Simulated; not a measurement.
# Molecular dynamics, with input and output: AlNH₅SCl (part 1 of 3)

System: AlNH₅SCl.
Method: RKS PBE0-D4/def2-SVP.

It belongs to a series of runs on one base structure; here: dynamics from the highest image of the converged band.

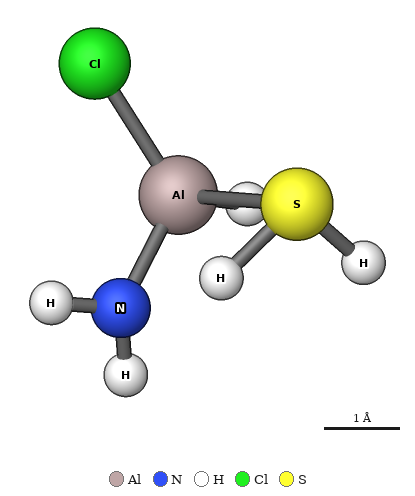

Fig. 1: The starting structure (ball-and-stick view, seen at a tilt). Sticks mark near contacts.

Input
```yaml
crystal:
  periodic: [false, false, false]
  atoms:
    - { symbol: Al, position_ang: [0.071351, -0.214549, 0.197418] }
    - { symbol: "N", position_ang: [0.033354, -0.052697, 2.029956] }
    - { symbol: H, position_ang: [-0.837534, 0.130706, 2.522861] }
    - { symbol: H, position_ang: [0.77464, 0.470886, 2.491495] }
    - { symbol: Cl, position_ang: [1.858203, 0.543767, -0.665389] }
    - { symbol: H, position_ang: [-1.287095, -0.241011, -0.611575] }
    - { symbol: S, position_ang: [0.637568, -2.661514, 0.624445] }
    - { symbol: H, position_ang: [-0.656862, -3.050839, 0.656286] }
    - { symbol: H, position_ang: [0.471872, -1.829352, 1.760501] }
basis:
  gaussian: { orbitals: def2-SVP }
hamiltonian:
  xc: pbe0
  dispersion: d4
md:
  timestep: 0.5
  n_steps: 200
  ensemble: nve
  temperature: 300.0
  initial_velocities: maxwell_boltzmann
  seed: 9609
```

Run as:
```bash
dft run input.yaml --threads 2 --pin off --max-ram 3072MiB --backend cpu --events-out ev --progress --plain --runs-dir out
```

The program's output
```
Engine: dft, aarch64-unknown-linux-gnu
Functional definition: PBE0
  parameter a = 0.25
  parameter kappa = 0.804
  parameter beta = 0.06672455060314922
  exchange = (1 - a)*pbe_x(kappa = kappa, mu = beta*pi^2/3) + a*exact_x
  correlation = pbe_c(beta = beta)
945 factors; integrals over basis functions are off by at most 4.5e-4 eV
mean field evaluation 1: about -31500.5183 eV, gradient 5.2e1 eV
mean field evaluation 2: about -31490.8255 eV, gradient 7.9e1 eV
mean field evaluation 4: about -31506.0995 eV, gradient 2.9e0 eV
mean field evaluation 8: about -31506.1365 eV, gradient 9.6e-2 eV
mean field evaluation 16: about -31506.1365 eV, gradient 7.2e-5 eV
mean field -31506.13652604 eV, -1157.8291617058 hartree, gradient 7.2e-5 eV, S^2 0.000000; 0 other end points of the search recorded, 0 dependent functions left out
the calculation of the forces begins
reference -31506.13655365 eV, -1157.8291627201 hartree; 29, 29 occupied and 64, 64 virtual orbitals, 945 factors
md step     0: t =     0.00 fs  T =   300.0 K  F+E_penalty+E_count = -31506.32401102 eV  E_kin = 0.271446 eV  conserved = -31506.05256502 eV  (25 SCF iters)
these checks for a lower state are left out or cut short: starts, cluster_reference, orbital_swaps, neighbouring_geometries, increment
945 factors; integrals over basis functions are off by at most 4.6e-4 eV
mean field -31506.13539754 eV, -1157.8291202339 hartree, gradient 1.1e-5 eV, S^2 0.000000; 0 other end points of the search recorded, 0 dependent functions left out
the calculation of the forces begins
reference -31506.13542515 eV, -1157.8291212488 hartree; 29, 29 occupied and 64, 64 virtual orbitals, 945 factors
md step     1: t =     0.50 fs  T =   298.7 K  F+E_penalty+E_count = -31506.32279770 eV  E_kin = 0.270247 eV  conserved = -31506.05255079 eV  (23 SCF iters)
[... from here on the SCF iterations and repeated set-up lines of each step are left out, up to the last step ...]
md step     2: t =     1.00 fs  T =   294.4 K  F+E_penalty+E_count = -31506.31891898 eV  E_kin = 0.266399 eV  conserved = -31506.05251970 eV  (23 SCF iters)
md step     3: t =     1.50 fs  T =   287.8 K  F+E_penalty+E_count = -31506.31285478 eV  E_kin = 0.260369 eV  conserved = -31506.05248535 eV  (23 SCF iters)
md step     4: t =     2.00 fs  T =   279.3 K  F+E_penalty+E_count = -31506.30514586 eV  E_kin = 0.252685 eV  conserved = -31506.05246071 eV  (23 SCF iters)
md step     5: t =     2.50 fs  T =   269.4 K  F+E_penalty+E_count = -31506.29619120 eV  E_kin = 0.243739 eV  conserved = -31506.05245259 eV  (23 SCF iters)
md step     6: t =     3.00 fs  T =   258.3 K  F+E_penalty+E_count = -31506.28614210 eV  E_kin = 0.233683 eV  conserved = -31506.05245882 eV  (23 SCF iters)
md step     7: t =     3.50 fs  T =   245.9 K  F+E_penalty+E_count = -31506.27493370 eV  E_kin = 0.222464 eV  conserved = -31506.05246957 eV  (23 SCF iters)
md step     8: t =     4.00 fs  T =   232.0 K  F+E_penalty+E_count = -31506.26243122 eV  E_kin = 0.209958 eV  conserved = -31506.05247286 eV  (23 SCF iters)
md step     9: t =     4.50 fs  T =   216.8 K  F+E_penalty+E_count = -31506.24861494 eV  E_kin = 0.196155 eV  conserved = -31506.05245949 eV  (23 SCF iters)
md step    10: t =     5.00 fs  T =   200.4 K  F+E_penalty+E_count = -31506.23372025 eV  E_kin = 0.181293 eV  conserved = -31506.05242772 eV  (23 SCF iters)
md step    11: t =     5.50 fs  T =   183.3 K  F+E_penalty+E_count = -31506.21826504 eV  E_kin = 0.165881 eV  conserved = -31506.05238399 eV  (23 SCF iters)
md step    12: t =     6.00 fs  T =   166.4 K  F+E_penalty+E_count = -31506.20294648 eV  E_kin = 0.150605 eV  conserved = -31506.05234118 eV  (23 SCF iters)
md step    13: t =     6.50 fs  T =   150.4 K  F+E_penalty+E_count = -31506.18844116 eV  E_kin = 0.136128 eV  conserved = -31506.05231277 eV  (23 SCF iters)
md step    14: t =     7.00 fs  T =   135.8 K  F+E_penalty+E_count = -31506.17519391 eV  E_kin = 0.122887 eV  conserved = -31506.05230713 eV  (23 SCF iters)
md step    15: t =     7.50 fs  T =   122.6 K  F+E_penalty+E_count = -31506.16329240 eV  E_kin = 0.110970 eV  conserved = -31506.05232256 eV  (23 SCF iters)
md step    16: t =     8.00 fs  T =   110.7 K  F+E_penalty+E_count = -31506.15249538 eV  E_kin = 0.100147 eV  conserved = -31506.05234789 eV  (24 SCF iters)
md step    17: t =     8.50 fs  T =    99.5 K  F+E_penalty+E_count = -31506.14240673 eV  E_kin = 0.090039 eV  conserved = -31506.05236771 eV  (23 SCF iters)
md step    18: t =     9.00 fs  T =    88.8 K  F+E_penalty+E_count = -31506.13271378 eV  E_kin = 0.080344 eV  conserved = -31506.05236997 eV  (22 SCF iters)
md step    19: t =     9.50 fs  T =    78.5 K  F+E_penalty+E_count = -31506.12337441 eV  E_kin = 0.071023 eV  conserved = -31506.05235178 eV  (23 SCF iters)
md step    20: t =    10.00 fs  T =    68.9 K  F+E_penalty+E_count = -31506.11466405 eV  E_kin = 0.062344 eV  conserved = -31506.05232023 eV  (23 SCF iters)
md step    21: t =    10.50 fs  T =    60.5 K  F+E_penalty+E_count = -31506.10706658 eV  E_kin = 0.054778 eV  conserved = -31506.05228877 eV  (26 SCF iters)
md step    22: t =    11.00 fs  T =    53.9 K  F+E_penalty+E_count = -31506.10106789 eV  E_kin = 0.048798 eV  conserved = -31506.05227027 eV  (23 SCF iters)
md step    23: t =    11.50 fs  T =    49.4 K  F+E_penalty+E_count = -31506.09695610 eV  E_kin = 0.044685 eV  conserved = -31506.05227106 eV  (23 SCF iters)
md step    24: t =    12.00 fs  T =    46.9 K  F+E_penalty+E_count = -31506.09472191 eV  E_kin = 0.042433 eV  conserved = -31506.05228847 eV  (23 SCF iters)
md step    25: t =    12.50 fs  T =    46.2 K  F+E_penalty+E_count = -31506.09409922 eV  E_kin = 0.041787 eV  conserved = -31506.05231240 eV  (23 SCF iters)
md step    26: t =    13.00 fs  T =    46.8 K  F+E_penalty+E_count = -31506.09471929 eV  E_kin = 0.042389 eV  conserved = -31506.05233068 eV  (23 SCF iters)
md step    27: t =    13.50 fs  T =    48.6 K  F+E_penalty+E_count = -31506.09630177 eV  E_kin = 0.043968 eV  conserved = -31506.05233412 eV  (23 SCF iters)
md step    28: t =    14.00 fs  T =    51.4 K  F+E_penalty+E_count = -31506.09879741 eV  E_kin = 0.046477 eV  conserved = -31506.05232065 eV  (23 SCF iters)
md step    29: t =    14.50 fs  T =    55.4 K  F+E_penalty+E_count = -31506.10241929 eV  E_kin = 0.050123 eV  conserved = -31506.05229644 eV  (23 SCF iters)
md step    30: t =    15.00 fs  T =    61.1 K  F+E_penalty+E_count = -31506.10754522 eV  E_kin = 0.055271 eV  conserved = -31506.05227402 eV  (23 SCF iters)
md step    31: t =    15.50 fs  T =    68.8 K  F+E_penalty+E_count = -31506.11452420 eV  E_kin = 0.062258 eV  conserved = -31506.05226617 eV  (23 SCF iters)
md step    32: t =    16.00 fs  T =    78.7 K  F+E_penalty+E_count = -31506.12346941 eV  E_kin = 0.071187 eV  conserved = -31506.05228212 eV  (23 SCF iters)
md step    33: t =    16.50 fs  T =    90.4 K  F+E_penalty+E_count = -31506.13412407 eV  E_kin = 0.081803 eV  conserved = -31506.05232098 eV  (23 SCF iters)
md step    34: t =    17.00 fs  T =   103.3 K  F+E_penalty+E_count = -31506.14587517 eV  E_kin = 0.093503 eV  conserved = -31506.05237231 eV  (23 SCF iters)
md step    35: t =    17.50 fs  T =   116.6 K  F+E_penalty+E_count = -31506.15791606 eV  E_kin = 0.105496 eV  conserved = -31506.05242052 eV  (23 SCF iters)
md step    36: t =    18.00 fs  T =   129.4 K  F+E_penalty+E_count = -31506.16949098 eV  E_kin = 0.117040 eV  conserved = -31506.05245125 eV  (23 SCF iters)
md step    37: t =    18.50 fs  T =   141.1 K  F+E_penalty+E_count = -31506.18011517 eV  E_kin = 0.127657 eV  conserved = -31506.05245835 eV  (24 SCF iters)
md step    38: t =    19.00 fs  T =   151.7 K  F+E_penalty+E_count = -31506.18967188 eV  E_kin = 0.137226 eV  conserved = -31506.05244596 eV  (24 SCF iters)
md step    39: t =    19.50 fs  T =   161.3 K  F+E_penalty+E_count = -31506.19834846 eV  E_kin = 0.145922 eV  conserved = -31506.05242629 eV  (24 SCF iters)
md step    40: t =    20.00 fs  T =   170.2 K  F+E_penalty+E_count = -31506.20644768 eV  E_kin = 0.154034 eV  conserved = -31506.05241356 eV  (23 SCF iters)
md step    41: t =    20.50 fs  T =   178.8 K  F+E_penalty+E_count = -31506.21416734 eV  E_kin = 0.161750 eV  conserved = -31506.05241718 eV  (23 SCF iters)
md step    42: t =    21.00 fs  T =   186.8 K  F+E_penalty+E_count = -31506.22145317 eV  E_kin = 0.169016 eV  conserved = -31506.05243753 eV  (23 SCF iters)
md step    43: t =    21.50 fs  T =   194.0 K  F+E_penalty+E_count = -31506.22799067 eV  E_kin = 0.175524 eV  conserved = -31506.05246645 eV  (23 SCF iters)
md step    44: t =    22.00 fs  T =   199.9 K  F+E_penalty+E_count = -31506.23333284 eV  E_kin = 0.180842 eV  conserved = -31506.05249094 eV  (27 SCF iters)
md step    45: t =    22.50 fs  T =   204.0 K  F+E_penalty+E_count = -31506.23710116 eV  E_kin = 0.184602 eV  conserved = -31506.05249932 eV  (23 SCF iters)
md step    46: t =    23.00 fs  T =   206.3 K  F+E_penalty+E_count = -31506.23916702 eV  E_kin = 0.186681 eV  conserved = -31506.05248626 eV  (23 SCF iters)
md step    47: t =    23.50 fs  T =   207.0 K  F+E_penalty+E_count = -31506.23973456 eV  E_kin = 0.187280 eV  conserved = -31506.05245498 eV  (23 SCF iters)
md step    48: t =    24.00 fs  T =   206.5 K  F+E_penalty+E_count = -31506.23928800 eV  E_kin = 0.186871 eV  conserved = -31506.05241675 eV  (23 SCF iters)
md step    49: t =    24.50 fs  T =   205.6 K  F+E_penalty+E_count = -31506.23841864 eV  E_kin = 0.186033 eV  conserved = -31506.05238578 eV  (23 SCF iters)
md step    50: t =    25.00 fs  T =   204.7 K  F+E_penalty+E_count = -31506.23760192 eV  E_kin = 0.185228 eV  conserved = -31506.05237355 eV  (23 SCF iters)
md step    51: t =    25.50 fs  T =   204.1 K  F+E_penalty+E_count = -31506.23701893 eV  E_kin = 0.184636 eV  conserved = -31506.05238342 eV  (23 SCF iters)
md step    52: t =    26.00 fs  T =   203.5 K  F+E_penalty+E_count = -31506.23650654 eV  E_kin = 0.184098 eV  conserved = -31506.05240831 eV  (23 SCF iters)
md step    53: t =    26.50 fs  T =   202.5 K  F+E_penalty+E_count = -31506.23566594 eV  E_kin = 0.183232 eV  conserved = -31506.05243430 eV  (24 SCF iters)
md step    54: t =    27.00 fs  T =   200.7 K  F+E_penalty+E_count = -31506.23408025 eV  E_kin = 0.181633 eV  conserved = -31506.05244685 eV  (24 SCF iters)
md step    55: t =    27.50 fs  T =   197.9 K  F+E_penalty+E_count = -31506.23153786 eV  E_kin = 0.179099 eV  conserved = -31506.05243843 eV  (23 SCF iters)
md step    56: t =    28.00 fs  T =   194.2 K  F+E_penalty+E_count = -31506.22815036 eV  E_kin = 0.175738 eV  conserved = -31506.05241207 eV  (23 SCF iters)
md step    57: t =    28.50 fs  T =   190.0 K  F+E_penalty+E_count = -31506.22430758 eV  E_kin = 0.171928 eV  conserved = -31506.05237952 eV  (23 SCF iters)
md step    58: t =    29.00 fs  T =   185.8 K  F+E_penalty+E_count = -31506.22049597 eV  E_kin = 0.168141 eV  conserved = -31506.05235545 eV  (23 SCF iters)
md step    59: t =    29.50 fs  T =   182.1 K  F+E_penalty+E_count = -31506.21707433 eV  E_kin = 0.164725 eV  conserved = -31506.05234963 eV  (23 SCF iters)
md step    60: t =    30.00 fs  T =   178.8 K  F+E_penalty+E_count = -31506.21412357 eV  E_kin = 0.161761 eV  conserved = -31506.05236227 eV  (23 SCF iters)
md step    61: t =    30.50 fs  T =   175.8 K  F+E_penalty+E_count = -31506.21144214 eV  E_kin = 0.159058 eV  conserved = -31506.05238433 eV  (23 SCF iters)
md step    62: t =    31.00 fs  T =   172.7 K  F+E_penalty+E_count = -31506.20868225 eV  E_kin = 0.156279 eV  conserved = -31506.05240291 eV  (23 SCF iters)
md step    63: t =    31.50 fs  T =   169.3 K  F+E_penalty+E_count = -31506.20555103 eV  E_kin = 0.153144 eV  conserved = -31506.05240716 eV  (23 SCF iters)
md step    64: t =    32.00 fs  T =   165.3 K  F+E_penalty+E_count = -31506.20197942 eV  E_kin = 0.149586 eV  conserved = -31506.05239307 eV  (23 SCF iters)
md step    65: t =    32.50 fs  T =   161.2 K  F+E_penalty+E_count = -31506.19818374 eV  E_kin = 0.145818 eV  conserved = -31506.05236538 eV  (23 SCF iters, 3 dispersion substeps)
md step    66: t =    33.00 fs  T =   157.2 K  F+E_penalty+E_count = -31506.19459415 eV  E_kin = 0.142259 eV  conserved = -31506.05233497 eV  (23 SCF iters, 3 dispersion substeps)
md step    67: t =    33.50 fs  T =   154.0 K  F+E_penalty+E_count = -31506.19168285 eV  E_kin = 0.139368 eV  conserved = -31506.05231489 eV  (23 SCF iters, 3 dispersion substeps)
md step    68: t =    34.00 fs  T =   151.9 K  F+E_penalty+E_count = -31506.18976194 eV  E_kin = 0.137447 eV  conserved = -31506.05231446 eV  (26 SCF iters, 3 dispersion substeps)
md step    69: t =    34.50 fs  T =   150.9 K  F+E_penalty+E_count = -31506.18884008 eV  E_kin = 0.136506 eV  conserved = -31506.05233458 eV  (23 SCF iters, 3 dispersion substeps)
md step    70: t =    35.00 fs  T =   150.6 K  F+E_penalty+E_count = -31506.18860769 eV  E_kin = 0.136241 eV  conserved = -31506.05236714 eV  (23 SCF iters, 3 dispersion substeps)
md step    71: t =    35.50 fs  T =   150.5 K  F+E_penalty+E_count = -31506.18856510 eV  E_kin = 0.136167 eV  conserved = -31506.05239786 eV  (23 SCF iters, 3 dispersion substeps)
md step    72: t =    36.00 fs  T =   150.1 K  F+E_penalty+E_count = -31506.18824352 eV  E_kin = 0.135831 eV  conserved = -31506.05241299 eV  (23 SCF iters, 3 dispersion substeps)
md step    73: t =    36.50 fs  T =   149.2 K  F+E_penalty+E_count = -31506.18741691 eV  E_kin = 0.135011 eV  conserved = -31506.05240583 eV  (23 SCF iters, 3 dispersion substeps)
md step    74: t =    37.00 fs  T =   147.9 K  F+E_penalty+E_count = -31506.18620322 eV  E_kin = 0.133823 eV  conserved = -31506.05238037 eV  (23 SCF iters, 3 dispersion substeps)
md step    75: t =    37.50 fs  T =   146.6 K  F+E_penalty+E_count = -31506.18500253 eV  E_kin = 0.132653 eV  conserved = -31506.05234932 eV  (23 SCF iters, 3 dispersion substeps)
md step    76: t =    38.00 fs  T =   145.9 K  F+E_penalty+E_count = -31506.18430089 eV  E_kin = 0.131973 eV  conserved = -31506.05232787 eV  (23 SCF iters, 3 dispersion substeps)
md step    77: t =    38.50 fs  T =   146.0 K  F+E_penalty+E_count = -31506.18443593 eV  E_kin = 0.132110 eV  conserved = -31506.05232630 eV  (23 SCF iters, 3 dispersion substeps)
md step    78: t =    39.00 fs  T =   147.1 K  F+E_penalty+E_count = -31506.18543820 eV  E_kin = 0.133093 eV  conserved = -31506.05234533 eV  (23 SCF iters, 3 dispersion substeps)
md step    79: t =    39.50 fs  T =   148.8 K  F+E_penalty+E_count = -31506.18701972 eV  E_kin = 0.134643 eV  conserved = -31506.05237637 eV  (22 SCF iters, 3 dispersion substeps)
md step    80: t =    40.00 fs  T =   150.6 K  F+E_penalty+E_count = -31506.18870598 eV  E_kin = 0.136300 eV  conserved = -31506.05240632 eV  (22 SCF iters, 3 dispersion substeps)
md step    81: t =    40.50 fs  T =   152.1 K  F+E_penalty+E_count = -31506.19003999 eV  E_kin = 0.137616 eV  conserved = -31506.05242361 eV  (22 SCF iters, 3 dispersion substeps)
md step    82: t =    41.00 fs  T =   152.9 K  F+E_penalty+E_count = -31506.19076423 eV  E_kin = 0.138342 eV  conserved = -31506.05242245 eV  (22 SCF iters, 3 dispersion substeps)
md step    83: t =    41.50 fs  T =   153.1 K  F+E_penalty+E_count = -31506.19090742 eV  E_kin = 0.138502 eV  conserved = -31506.05240549 eV  (22 SCF iters, 3 dispersion substeps)
md step    84: t =    42.00 fs  T =   152.9 K  F+E_penalty+E_count = -31506.19074302 eV  E_kin = 0.138361 eV  conserved = -31506.05238217 eV  (23 SCF iters, 3 dispersion substeps)
md step    85: t =    42.50 fs  T =   152.8 K  F+E_penalty+E_count = -31506.19063960 eV  E_kin = 0.138274 eV  conserved = -31506.05236513 eV  (23 SCF iters, 3 dispersion substeps)
md step    86: t =    43.00 fs  T =   153.1 K  F+E_penalty+E_count = -31506.19086188 eV  E_kin = 0.138497 eV  conserved = -31506.05236484 eV  (23 SCF iters, 3 dispersion substeps)
md step    87: t =    43.50 fs  T =   153.6 K  F+E_penalty+E_count = -31506.19140820 eV  E_kin = 0.139024 eV  conserved = -31506.05238445 eV  (23 SCF iters, 3 dispersion substeps)
md step    88: t =    44.00 fs  T =   154.2 K  F+E_penalty+E_count = -31506.19196324 eV  E_kin = 0.139546 eV  conserved = -31506.05241747 eV  (23 SCF iters, 3 dispersion substeps)
md step    89: t =    44.50 fs  T =   154.2 K  F+E_penalty+E_count = -31506.19200144 eV  E_kin = 0.139552 eV  conserved = -31506.05244984 eV  (23 SCF iters, 3 dispersion substeps)
md step    90: t =    45.00 fs  T =   153.1 K  F+E_penalty+E_count = -31506.19100632 eV  E_kin = 0.138540 eV  conserved = -31506.05246632 eV  (23 SCF iters, 3 dispersion substeps)
md step    91: t =    45.50 fs  T =   150.6 K  F+E_penalty+E_count = -31506.18870783 eV  E_kin = 0.136250 eV  conserved = -31506.05245784 eV  (26 SCF iters, 3 dispersion substeps)
md step    92: t =    46.00 fs  T =   146.8 K  F+E_penalty+E_count = -31506.18522303 eV  E_kin = 0.132797 eV  conserved = -31506.05242651 eV  (23 SCF iters, 3 dispersion substeps)
md step    93: t =    46.50 fs  T =   142.2 K  F+E_penalty+E_count = -31506.18102596 eV  E_kin = 0.128641 eV  conserved = -31506.05238458 eV  (23 SCF iters, 3 dispersion substeps)
md step    94: t =    47.00 fs  T =   137.5 K  F+E_penalty+E_count = -31506.17675837 eV  E_kin = 0.124410 eV  conserved = -31506.05234874 eV  (23 SCF iters, 3 dispersion substeps)
md step    95: t =    47.50 fs  T =   133.3 K  F+E_penalty+E_count = -31506.17297226 eV  E_kin = 0.120640 eV  conserved = -31506.05233177 eV  (23 SCF iters, 3 dispersion substeps)
md step    96: t =    48.00 fs  T =   130.0 K  F+E_penalty+E_count = -31506.16993123 eV  E_kin = 0.117595 eV  conserved = -31506.05233654 eV  (23 SCF iters, 3 dispersion substeps)
md step    97: t =    48.50 fs  T =   127.3 K  F+E_penalty+E_count = -31506.16756282 eV  E_kin = 0.115207 eV  conserved = -31506.05235568 eV  (23 SCF iters, 3 dispersion substeps)
md step    98: t =    49.00 fs  T =   125.1 K  F+E_penalty+E_count = -31506.16557166 eV  E_kin = 0.113196 eV  conserved = -31506.05237554 eV  (23 SCF iters, 3 dispersion substeps)
md step    99: t =    49.50 fs  T =   123.0 K  F+E_penalty+E_count = -31506.16364677 eV  E_kin = 0.111263 eV  conserved = -31506.05238392 eV  (23 SCF iters, 3 dispersion substeps)
md step   100: t =    50.00 fs  T =   120.8 K  F+E_penalty+E_count = -31506.16165440 eV  E_kin = 0.109280 eV  conserved = -31506.05237490 eV  (23 SCF iters, 3 dispersion substeps)
md step   101: t =    50.50 fs  T =   118.7 K  F+E_penalty+E_count = -31506.15973057 eV  E_kin = 0.107379 eV  conserved = -31506.05235155 eV  (23 SCF iters, 3 dispersion substeps)
md step   102: t =    51.00 fs  T =   117.1 K  F+E_penalty+E_count = -31506.15823420 eV  E_kin = 0.105910 eV  conserved = -31506.05232434 eV  (23 SCF iters, 3 dispersion substeps)
md step   103: t =    51.50 fs  T =   116.4 K  F+E_penalty+E_count = -31506.15758483 eV  E_kin = 0.105278 eV  conserved = -31506.05230655 eV  (23 SCF iters, 3 dispersion substeps)
md step   104: t =    52.00 fs  T =   116.9 K  F+E_penalty+E_count = -31506.15805678 eV  E_kin = 0.105749 eV  conserved = -31506.05230823 eV  (23 SCF iters, 3 dispersion substeps)
md step   105: t =    52.50 fs  T =   118.6 K  F+E_penalty+E_count = -31506.15962403 eV  E_kin = 0.107293 eV  conserved = -31506.05233105 eV  (23 SCF iters, 3 dispersion substeps)
md step   106: t =    53.00 fs  T =   121.1 K  F+E_penalty+E_count = -31506.16193358 eV  E_kin = 0.109566 eV  conserved = -31506.05236709 eV  (23 SCF iters, 3 dispersion substeps)
```

Time and hardware: the PBE0-D4/def2-SVP dynamics run behind this (9 atoms in its input) took 7.4 min of wall time on 2 threads of Arm Neoverse V1, with a peak memory of 0.19 GiB. The host was shared with other jobs. The program was a development build.
